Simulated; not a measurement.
Molecular dynamics of Mo16N (part 1 of 2)

System: Mo16N (defect cell, 17 atoms in the cell).
Method: DFT PBE, scalar-relativistic, plane waves, PAW, no spin polarisation.

One setting was made poor on purpose. It belongs to a series of runs on one base structure; here: dynamics from the last frame of the run before. Figures and captions count atoms from 1; the log counts them from 0 in places.

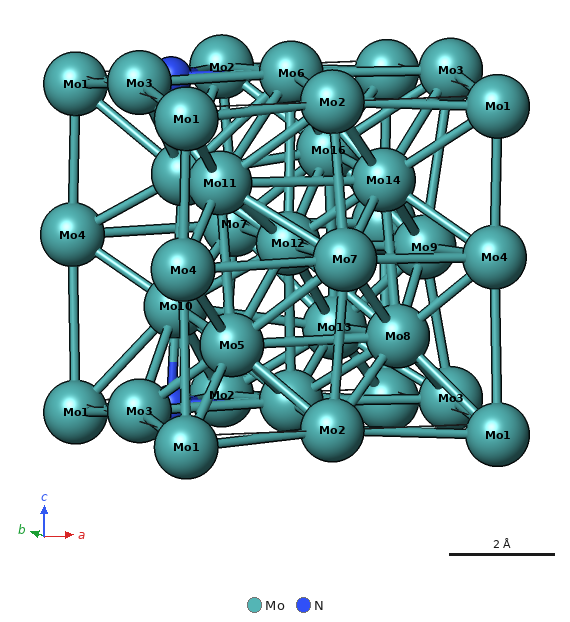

*The input geometry (ball-and-stick view of the cell of the calculation, seen slightly off an axis; atoms are numbered from 1 in the order of the input). An atom can appear more than once, as a periodic image.*

## Input file
```yaml
crystal:
  lattice:
    - [6.3, 0.0, 0.0]
    - [0.0, 6.3, 0.0]
    - [0.0, 0.0, 6.3]
  atoms:
    - { symbol: Mo, position: [-0.00449015, -0.02196608, -0.03179053] }
    - { symbol: Mo, position: [0.48256648, 0.0285124, -0.00368794] }
    - { symbol: Mo, position: [0.02941971, 0.4968971, 0.02213995] }
    - { symbol: Mo, position: [-0.00640715, 0.00090132, 0.50671902] }
    - { symbol: Mo, position: [0.23730973, 0.24626641, 0.24206595] }
    - { symbol: Mo, position: [0.52868968, 0.52958186, 0.02874183] }
    - { symbol: Mo, position: [0.51115094, -0.00498944, 0.51839669] }
    - { symbol: Mo, position: [0.76174019, 0.22276913, 0.25150682] }
    - { symbol: Mo, position: [-0.05321645, 0.50506969, 0.48549975] }
    - { symbol: Mo, position: [0.24434623, 0.77114582, 0.30352956] }
    - { symbol: Mo, position: [0.20456024, 0.26203212, 0.73478666] }
    - { symbol: Mo, position: [0.50049548, 0.47679094, 0.51676489] }
    - { symbol: Mo, position: [0.749221, 0.75899071, 0.22095004] }
    - { symbol: Mo, position: [0.72495396, 0.24832587, 0.72575178] }
    - { symbol: Mo, position: [0.25401303, 0.73163575, 0.71052115] }
    - { symbol: Mo, position: [0.72431318, 0.74332757, 0.7642799] }
    - { symbol: "N", position: [0.22889223, 0.77131991, 0.00121178] }
basis:
  ecutwfc: 420.0
kpoints:
  mp_grid: { grid: [3, 3, 3] }
hamiltonian:
  xc: pbe
scf:
  occupations: { method: fermi_dirac, width: 0.002 }
  lower_state_search: "off"
  max_iter: 94
md:
  timestep: 1
  n_steps: 200
  ensemble: nve
  temperature: 2100.0
  initial_velocities: maxwell_boltzmann
  seed: 720561
```

Run on 4 threads of Intel Xeon (Sapphire Rapids), 16 GiB of memory available, shared host.

Command:
```bash
dft run input.yaml --threads 4 --pin off --max-ram 10240MiB --backend cpu --events-out ev --progress --plain --runs-dir out
```

## Log
```
Warning: md: disabling space-group detection — thermal motion breaks the input geometry's symmetry, so no spatial operation reduces the k-mesh or symmetrises the density; time reversal is kept, so that k and −k are solved as one point where they differ and the mesh holds both, and exact exchange and, on two spinor components, a DFT+U term hold to it where the run has them: on two components no moment then forms, and a state that bears one, which a typed moment (crystal.atoms[].spin; refused beside efield: under a hybrid functional) reaches, can lie lower, under hf by electronvolts; crystal.symmetry.detect: false (a key that needs symmetry detection or time reversal refuses this as the deck is read) with time_reversal: false beside it drops time reversal too
Engine: dft, x86_64-unknown-linux-gnu
Pseudopotentials: kind: paw
Pseudopotential: Mo, paw, valence charge 14, recommended cutoff 420 eV (normal), Mo.paw
Pseudopotential: N, paw, valence charge 5, recommended cutoff 420 eV (normal), N.paw
Functional definition: PBE
  parameter kappa = 0.804
  parameter beta = 0.06672455060314922
  exchange = pbe_x(kappa = kappa, mu = beta*pi^2/3)
  correlation = pbe_c(beta = beta)
Crystal: 17 atoms, lattice volume = 250.047 Å³
Basis set: ecut = 420 eV, 4945 PW (Γ), exchange–correlation on 90×90×90 points (8 copies of the dense FFT grid, shifted against one another)
Bands: 138, of which v1, the nominal top of the filled ones, is band 115 counted from 1 (114 counted from 0)
Symmetry: 1 space group operations
k-points: 14 of 27 (time reversal used)
Non-local potential: Mo, projectors of the file, l = 0: 3, l = 1: 2, l = 2: 2, l = 3: 1
Non-local potential: N, projectors of the file, l = 0: 2, l = 1: 2, l = 2: 1
PAW form: soft (Blöchl's): semilocal exchange-correlation on the pseudo side does not see the compensation charge
PAW one-centre angular grid: Mo, 590 points (default); XC on 64 Gauss nodes
PAW one-centre angular grid: N, 110 points (default); XC on 64 Gauss nodes
Initial density: superposition of atomic densities (neutral atoms: chi_scale 0, normalization atom), corrected by the library's trained network
Initial wavefunctions: pseudopotential atomic-orbital guess
Functional: x = pbe(κ = 0.804, μ = 0.2195149727645171), c = pbe(β = 0.06672455060314922)
SCF iter   1: F=—  HF=-79675.320828 eV  |F-HF|=—  |Δ(HF+E_count)|=         —  Δρ=7.82e-3  dr2=2.41e-1  ethr=1.77e-3  ⟨swp⟩=5.3  Hψ=6241  notcnv=0  defer=14
preconditioner: auto → Resta (q_TF=auto, 2.689 Å⁻¹)  ε∞=25.2  [insulator: Δε(μ)=0.007 eV  Ē_g=4.794 eV  σ=0.002 eV  W_gap=0.69  n_scr=80 (ndim 8)  ℏωp=23.6 eV  f_vac=0.000  D(μ)=29.97/eV (n_scr^D=436)  ε∞_Penn≈25.2]
SCF iter   2: F=—  HF=-79675.303633 eV  |F-HF|=—  |Δ(HF+E_count)|=   1.72e-2  Δρ=4.00e-3  dr2=5.54e-2  ethr=1.05e-4  ⟨swp⟩=1.2  Hψ=2232  notcnv=0  defer=192
SCF iter   3: F=—  HF=-79675.298288 eV  |F-HF|=—  |Δ(HF+E_count)|=   5.34e-3  Δρ=5.71e-4  dr2=6.74e-4  ethr=2.42e-5  ⟨swp⟩=2.0  Hψ=2261  notcnv=0  defer=231
SCF iter   4: F=—  HF=-79675.298251 eV  |F-HF|=—  |Δ(HF+E_count)|=   3.76e-5  Δρ=1.10e-4  dr2=2.85e-5  ethr=2.94e-7  ⟨swp⟩=2.5  Hψ=2513  notcnv=0  defer=231
SCF iter   5: F=—  HF=-79675.298279 eV  |F-HF|=—  |Δ(HF+E_count)|=   2.80e-5  Δρ=3.42e-5  dr2=2.40e-6  ethr=1.24e-8  ⟨swp⟩=2.0  Hψ=2408  notcnv=0  defer=231
SCF iter   6: F=—  HF=-79675.297986 eV  |F-HF|=—  |Δ(HF+E_count)|=   2.93e-4  Δρ=6.38e-6  dr2=7.94e-8  ethr=1.05e-9  ⟨swp⟩=2.0  Hψ=2406  notcnv=0  defer=231
SCF iter   7: F=-79675.297986 eV  HF=-79675.297986 eV  |F-HF|=1.72e-9  |Δ(HF+E_count)|=   1.51e-9  Δρ=1.30e-6  dr2=4.16e-9  ethr=7.42e-12  ⟨swp⟩=4.0  Hψ=5903  notcnv=0
SCF 1 converged in 7 iterations: F = -79675.297986 eV  dr2 = 4.16e-9
  greatest PAW one-centre occupation: 0.998 electrons in one spin orbital (limit 2), on the Mo atom at site 14 (counted from 0), in its partial waves of l = 0
md step     0: t =     0.00 fs  T =  2100.0 K  F+E_penalty+E_count = -79675.29798555 eV  E_kin = 4.343136 eV  conserved = -79670.95484959 eV  (7 SCF iters)
Initial density: handed on by an earlier stage of this run
Initial wavefunctions: those handed on with the density
iter 1 solved again at ethr=4.48e-6 eV; its pass at ethr=3.10e-3 eV (dr2=1.03e-2 eV) is discarded
SCF iter   1: F=—  HF=-79675.322143 eV  |F-HF|=—  |Δ(HF+E_count)|=         —  Δρ=1.86e-3  dr2=1.04e-2  ethr=4.48e-6  ⟨swp⟩=7.4  Hψ=8623  notcnv=0  defer=1
preconditioner: auto → Resta (q_TF=auto, 2.689 Å⁻¹)  ε∞=25.2  [insulator: Δε(μ)=0.011 eV  Ē_g=4.793 eV  σ=0.002 eV  W_gap=0.71  n_scr=80 (ndim 8)  ℏωp=23.6 eV  f_vac=0.000  D(μ)=45.46/eV (n_scr^D=798)  ε∞_Penn≈25.2]
SCF iter   2: F=—  HF=-79675.321231 eV  |F-HF|=—  |Δ(HF+E_count)|=   9.12e-4  Δρ=1.01e-3  dr2=2.90e-3  ethr=4.48e-6  ⟨swp⟩=2.1  Hψ=2044  notcnv=0
SCF iter   3: F=—  HF=-79675.320881 eV  |F-HF|=—  |Δ(HF+E_count)|=   3.50e-4  Δρ=1.32e-4  dr2=4.26e-5  ethr=1.27e-6  ⟨swp⟩=5.0  Hψ=3134  notcnv=0
SCF iter   4: F=—  HF=-79675.320902 eV  |F-HF|=—  |Δ(HF+E_count)|=   2.09e-5  Δρ=3.60e-5  dr2=3.24e-6  ethr=1.86e-8  ⟨swp⟩=2.1  Hψ=2824  notcnv=0
SCF iter   5: F=—  HF=-79675.320607 eV  |F-HF|=—  |Δ(HF+E_count)|=   2.95e-4  Δρ=7.99e-6  dr2=1.38e-7  ethr=1.41e-9  ⟨swp⟩=2.0  Hψ=2638  notcnv=0
SCF iter   6: F=-79675.320607 eV  HF=-79675.320607 eV  |F-HF|=2.85e-9  |Δ(HF+E_count)|=   1.35e-8  Δρ=1.67e-6  dr2=6.48e-9  ethr=7.42e-12  ⟨swp⟩=4.9  Hψ=5975  notcnv=0
SCF 2 converged in 6 iterations: F = -79675.320607 eV  dr2 = 6.48e-9
md step     1: t =     1.00 fs  T =  2111.1 K  F+E_penalty+E_count = -79675.32060675 eV  E_kin = 4.366121 eV  conserved = -79670.95448582 eV  (6 SCF iters)
[... from here on the SCF iterations and repeated set-up lines of each step are left out, up to the last step ...]
SCF 3 converged in 6 iterations: F = -79675.339536 eV  dr2 = 6.19e-9
md step     2: t =     2.00 fs  T =  2120.2 K  F+E_penalty+E_count = -79675.33953635 eV  E_kin = 4.384874 eV  conserved = -79670.95466252 eV  (6 SCF iters)
md step     3: t =     3.00 fs  T =  2127.2 K  F+E_penalty+E_count = -79675.35399471 eV  E_kin = 4.399430 eV  conserved = -79670.95456434 eV  (6 SCF iters)
md step     4: t =     4.00 fs  T =  2132.8 K  F+E_penalty+E_count = -79675.36541961 eV  E_kin = 4.410984 eV  conserved = -79670.95443601 eV  (6 SCF iters)
md step     5: t =     5.00 fs  T =  2137.9 K  F+E_penalty+E_count = -79675.37574962 eV  E_kin = 4.421425 eV  conserved = -79670.95432478 eV  (4 SCF iters)
md step     6: t =     6.00 fs  T =  2143.2 K  F+E_penalty+E_count = -79675.38664659 eV  E_kin = 4.432401 eV  conserved = -79670.95424537 eV  (3 SCF iters)
md step     7: t =     7.00 fs  T =  2149.4 K  F+E_penalty+E_count = -79675.39953032 eV  E_kin = 4.445397 eV  conserved = -79670.95413326 eV  (5 SCF iters)
md step     8: t =     8.00 fs  T =  2157.2 K  F+E_penalty+E_count = -79675.41596611 eV  E_kin = 4.461463 eV  conserved = -79670.95450281 eV  (5 SCF iters)
md step     9: t =     9.00 fs  T =  2165.8 K  F+E_penalty+E_count = -79675.43377150 eV  E_kin = 4.479160 eV  conserved = -79670.95461108 eV  (6 SCF iters)
md step    10: t =    10.00 fs  T =  2173.8 K  F+E_penalty+E_count = -79675.45051329 eV  E_kin = 4.495771 eV  conserved = -79670.95474238 eV  (6 SCF iters)
md step    11: t =    11.00 fs  T =  2180.3 K  F+E_penalty+E_count = -79675.46410334 eV  E_kin = 4.509230 eV  conserved = -79670.95487285 eV  (5 SCF iters)
md step    12: t =    12.00 fs  T =  2184.3 K  F+E_penalty+E_count = -79675.47244604 eV  E_kin = 4.517470 eV  conserved = -79670.95497604 eV  (3 SCF iters)
md step    13: t =    13.00 fs  T =  2184.9 K  F+E_penalty+E_count = -79675.47384338 eV  E_kin = 4.518809 eV  conserved = -79670.95503449 eV  (4 SCF iters)
md step    14: t =    14.00 fs  T =  2181.8 K  F+E_penalty+E_count = -79675.46728561 eV  E_kin = 4.512247 eV  conserved = -79670.95503907 eV  (4 SCF iters)
md step    15: t =    15.00 fs  T =  2174.7 K  F+E_penalty+E_count = -79675.45262809 eV  E_kin = 4.497658 eV  conserved = -79670.95497039 eV  (4 SCF iters)
md step    16: t =    16.00 fs  T =  2164.5 K  F+E_penalty+E_count = -79675.43103157 eV  E_kin = 4.476432 eV  conserved = -79670.95459936 eV  (5 SCF iters)
md step    17: t =    17.00 fs  T =  2152.2 K  F+E_penalty+E_count = -79675.40575524 eV  E_kin = 4.451102 eV  conserved = -79670.95465369 eV  (6 SCF iters)
md step    18: t =    18.00 fs  T =  2139.8 K  F+E_penalty+E_count = -79675.37950004 eV  E_kin = 4.425408 eV  conserved = -79670.95409254 eV  (6 SCF iters)
md step    19: t =    19.00 fs  T =  2128.1 K  F+E_penalty+E_count = -79675.35545700 eV  E_kin = 4.401219 eV  conserved = -79670.95423828 eV  (6 SCF iters)
md step    20: t =    20.00 fs  T =  2117.2 K  F+E_penalty+E_count = -79675.33289864 eV  E_kin = 4.378782 eV  conserved = -79670.95411629 eV  (6 SCF iters)
md step    21: t =    21.00 fs  T =  2108.0 K  F+E_penalty+E_count = -79675.31364273 eV  E_kin = 4.359616 eV  conserved = -79670.95402657 eV  (5 SCF iters)
md step    22: t =    22.00 fs  T =  2101.0 K  F+E_penalty+E_count = -79675.29913148 eV  E_kin = 4.345165 eV  conserved = -79670.95396615 eV  (4 SCF iters)
md step    23: t =    23.00 fs  T =  2097.1 K  F+E_penalty+E_count = -79675.29093936 eV  E_kin = 4.337194 eV  conserved = -79670.95374545 eV  (5 SCF iters)
md step    24: t =    24.00 fs  T =  2096.8 K  F+E_penalty+E_count = -79675.29054424 eV  E_kin = 4.336588 eV  conserved = -79670.95395590 eV  (5 SCF iters)
md step    25: t =    25.00 fs  T =  2099.4 K  F+E_penalty+E_count = -79675.29597109 eV  E_kin = 4.341986 eV  conserved = -79670.95398519 eV  (6 SCF iters)
md step    26: t =    26.00 fs  T =  2104.0 K  F+E_penalty+E_count = -79675.30555794 eV  E_kin = 4.351363 eV  conserved = -79670.95419466 eV  (5 SCF iters)
md step    27: t =    27.00 fs  T =  2109.5 K  F+E_penalty+E_count = -79675.31704070 eV  E_kin = 4.362810 eV  conserved = -79670.95423084 eV  (5 SCF iters)
md step    28: t =    28.00 fs  T =  2115.1 K  F+E_penalty+E_count = -79675.32887916 eV  E_kin = 4.374465 eV  conserved = -79670.95441384 eV  (5 SCF iters)
md step    29: t =    29.00 fs  T =  2119.9 K  F+E_penalty+E_count = -79675.33873492 eV  E_kin = 4.384232 eV  conserved = -79670.95450257 eV  (5 SCF iters)
md step    30: t =    30.00 fs  T =  2122.8 K  F+E_penalty+E_count = -79675.34489773 eV  E_kin = 4.390318 eV  conserved = -79670.95457993 eV  (6 SCF iters)
md step    31: t =    31.00 fs  T =  2123.5 K  F+E_penalty+E_count = -79675.34632999 eV  E_kin = 4.391739 eV  conserved = -79670.95459091 eV  (4 SCF iters)
md step    32: t =    32.00 fs  T =  2121.7 K  F+E_penalty+E_count = -79675.34267544 eV  E_kin = 4.388116 eV  conserved = -79670.95455983 eV  (4 SCF iters)
md step    33: t =    33.00 fs  T =  2117.7 K  F+E_penalty+E_count = -79675.33426254 eV  E_kin = 4.379761 eV  conserved = -79670.95450183 eV  (3 SCF iters)
md step    34: t =    34.00 fs  T =  2111.8 K  F+E_penalty+E_count = -79675.32187355 eV  E_kin = 4.367446 eV  conserved = -79670.95442749 eV  (3 SCF iters)
md step    35: t =    35.00 fs  T =  2104.4 K  F+E_penalty+E_count = -79675.30659710 eV  E_kin = 4.352255 eV  conserved = -79670.95434217 eV  (4 SCF iters)
md step    36: t =    36.00 fs  T =  2096.3 K  F+E_penalty+E_count = -79675.28971876 eV  E_kin = 4.335466 eV  conserved = -79670.95425238 eV  (3 SCF iters)
md step    37: t =    37.00 fs  T =  2088.1 K  F+E_penalty+E_count = -79675.27260544 eV  E_kin = 4.318441 eV  conserved = -79670.95416436 eV  (3 SCF iters)
md step    38: t =    38.00 fs  T =  2080.4 K  F+E_penalty+E_count = -79675.25665067 eV  E_kin = 4.302583 eV  conserved = -79670.95406723 eV  (4 SCF iters)
md step    39: t =    39.00 fs  T =  2073.8 K  F+E_penalty+E_count = -79675.24308837 eV  E_kin = 4.289047 eV  conserved = -79670.95404130 eV  (4 SCF iters)
md step    40: t =    40.00 fs  T =  2068.8 K  F+E_penalty+E_count = -79675.23254941 eV  E_kin = 4.278538 eV  conserved = -79670.95401156 eV  (6 SCF iters)
md step    41: t =    41.00 fs  T =  2065.4 K  F+E_penalty+E_count = -79675.22548450 eV  E_kin = 4.271481 eV  conserved = -79670.95400328 eV  (4 SCF iters)
md step    42: t =    42.00 fs  T =  2063.7 K  F+E_penalty+E_count = -79675.22202097 eV  E_kin = 4.268004 eV  conserved = -79670.95401665 eV  (3 SCF iters)
md step    43: t =    43.00 fs  T =  2063.6 K  F+E_penalty+E_count = -79675.22194248 eV  E_kin = 4.267903 eV  conserved = -79670.95403934 eV  (3 SCF iters)
md step    44: t =    44.00 fs  T =  2065.0 K  F+E_penalty+E_count = -79675.22491584 eV  E_kin = 4.270827 eV  conserved = -79670.95408841 eV  (4 SCF iters)
md step    45: t =    45.00 fs  T =  2067.5 K  F+E_penalty+E_count = -79675.23012748 eV  E_kin = 4.275964 eV  conserved = -79670.95416299 eV  (4 SCF iters)
md step    46: t =    46.00 fs  T =  2070.5 K  F+E_penalty+E_count = -79675.23636468 eV  E_kin = 4.282153 eV  conserved = -79670.95421122 eV  (4 SCF iters)
md step    47: t =    47.00 fs  T =  2074.1 K  F+E_penalty+E_count = -79675.24357325 eV  E_kin = 4.289510 eV  conserved = -79670.95406330 eV  (6 SCF iters)
md step    48: t =    48.00 fs  T =  2077.7 K  F+E_penalty+E_count = -79675.25136729 eV  E_kin = 4.297109 eV  conserved = -79670.95425877 eV  (5 SCF iters)
md step    49: t =    49.00 fs  T =  2080.5 K  F+E_penalty+E_count = -79675.25706920 eV  E_kin = 4.302758 eV  conserved = -79670.95431071 eV  (6 SCF iters)
md step    50: t =    50.00 fs  T =  2081.8 K  F+E_penalty+E_count = -79675.25987164 eV  E_kin = 4.305569 eV  conserved = -79670.95430236 eV  (6 SCF iters)
md step    51: t =    51.00 fs  T =  2081.7 K  F+E_penalty+E_count = -79675.25955750 eV  E_kin = 4.305228 eV  conserved = -79670.95432958 eV  (4 SCF iters)
md step    52: t =    52.00 fs  T =  2079.8 K  F+E_penalty+E_count = -79675.25576716 eV  E_kin = 4.301420 eV  conserved = -79670.95434740 eV  (5 SCF iters)
md step    53: t =    53.00 fs  T =  2076.2 K  F+E_penalty+E_count = -79675.24823505 eV  E_kin = 4.293883 eV  conserved = -79670.95435220 eV  (5 SCF iters)
md step    54: t =    54.00 fs  T =  2070.8 K  F+E_penalty+E_count = -79675.23699916 eV  E_kin = 4.282659 eV  conserved = -79670.95433991 eV  (5 SCF iters)
md step    55: t =    55.00 fs  T =  2063.7 K  F+E_penalty+E_count = -79675.22239083 eV  E_kin = 4.268099 eV  conserved = -79670.95429191 eV  (5 SCF iters)
md step    56: t =    56.00 fs  T =  2055.4 K  F+E_penalty+E_count = -79675.20517372 eV  E_kin = 4.250945 eV  conserved = -79670.95422860 eV  (4 SCF iters)
md step    57: t =    57.00 fs  T =  2046.4 K  F+E_penalty+E_count = -79675.18634843 eV  E_kin = 4.232190 eV  conserved = -79670.95415837 eV  (3 SCF iters)
md step    58: t =    58.00 fs  T =  2037.0 K  F+E_penalty+E_count = -79675.16700772 eV  E_kin = 4.212919 eV  conserved = -79670.95408843 eV  (3 SCF iters)
md step    59: t =    59.00 fs  T =  2028.0 K  F+E_penalty+E_count = -79675.14821460 eV  E_kin = 4.194187 eV  conserved = -79670.95402797 eV  (4 SCF iters)
md step    60: t =    60.00 fs  T =  2019.6 K  F+E_penalty+E_count = -79675.13089174 eV  E_kin = 4.176929 eV  conserved = -79670.95396300 eV  (6 SCF iters)
md step    61: t =    61.00 fs  T =  2012.5 K  F+E_penalty+E_count = -79675.11600975 eV  E_kin = 4.162131 eV  conserved = -79670.95387842 eV  (5 SCF iters)
md step    62: t =    62.00 fs  T =  2006.8 K  F+E_penalty+E_count = -79675.10429675 eV  E_kin = 4.150343 eV  conserved = -79670.95395353 eV  (5 SCF iters)
md step    63: t =    63.00 fs  T =  2002.3 K  F+E_penalty+E_count = -79675.09513760 eV  E_kin = 4.141147 eV  conserved = -79670.95399058 eV  (5 SCF iters)
md step    64: t =    64.00 fs  T =  1998.7 K  F+E_penalty+E_count = -79675.08777809 eV  E_kin = 4.133729 eV  conserved = -79670.95404897 eV  (5 SCF iters)
md step    65: t =    65.00 fs  T =  1995.5 K  F+E_penalty+E_count = -79675.08122624 eV  E_kin = 4.127093 eV  conserved = -79670.95413309 eV  (4 SCF iters)
md step    66: t =    66.00 fs  T =  1992.1 K  F+E_penalty+E_count = -79675.07411708 eV  E_kin = 4.119885 eV  conserved = -79670.95423208 eV  (4 SCF iters)
md step    67: t =    67.00 fs  T =  1987.6 K  F+E_penalty+E_count = -79675.06495695 eV  E_kin = 4.110695 eV  conserved = -79670.95426188 eV  (5 SCF iters)
md step    68: t =    68.00 fs  T =  1981.6 K  F+E_penalty+E_count = -79675.05269273 eV  E_kin = 4.098287 eV  conserved = -79670.95440565 eV  (5 SCF iters)
md step    69: t =    69.00 fs  T =  1973.2 K  F+E_penalty+E_count = -79675.03542669 eV  E_kin = 4.080855 eV  conserved = -79670.95457157 eV  (6 SCF iters)
md step    70: t =    70.00 fs  T =  1961.5 K  F+E_penalty+E_count = -79675.01116856 eV  E_kin = 4.056627 eV  conserved = -79670.95454158 eV  (6 SCF iters)
md step    71: t =    71.00 fs  T =  1946.1 K  F+E_penalty+E_count = -79674.97956219 eV  E_kin = 4.024930 eV  conserved = -79670.95463257 eV  (5 SCF iters)
md step    72: t =    72.00 fs  T =  1926.9 K  F+E_penalty+E_count = -79674.93986090 eV  E_kin = 3.985219 eV  conserved = -79670.95464174 eV  (5 SCF iters)
md step    73: t =    73.00 fs  T =  1903.8 K  F+E_penalty+E_count = -79674.89199911 eV  E_kin = 3.937432 eV  conserved = -79670.95456669 eV  (4 SCF iters)
md step    74: t =    74.00 fs  T =  1877.5 K  F+E_penalty+E_count = -79674.83730641 eV  E_kin = 3.882911 eV  conserved = -79670.95439499 eV  (4 SCF iters)
md step    75: t =    75.00 fs  T =  1848.8 K  F+E_penalty+E_count = -79674.77782214 eV  E_kin = 3.823597 eV  conserved = -79670.95422505 eV  (6 SCF iters)
md step    76: t =    76.00 fs  T =  1819.0 K  F+E_penalty+E_count = -79674.71600264 eV  E_kin = 3.761935 eV  conserved = -79670.95406809 eV  (5 SCF iters)
md step    77: t =    77.00 fs  T =  1789.2 K  F+E_penalty+E_count = -79674.65435508 eV  E_kin = 3.700385 eV  conserved = -79670.95396998 eV  (6 SCF iters)
md step    78: t =    78.00 fs  T =  1760.6 K  F+E_penalty+E_count = -79674.59495717 eV  E_kin = 3.641305 eV  conserved = -79670.95365235 eV  (6 SCF iters)
```

The PBE dynamics run behind this (17 atoms in its input) took 17 min of wall time on 4 threads of Intel Xeon Platinum 8488C (Sapphire Rapids). The machine was shared, and the program was a development build.
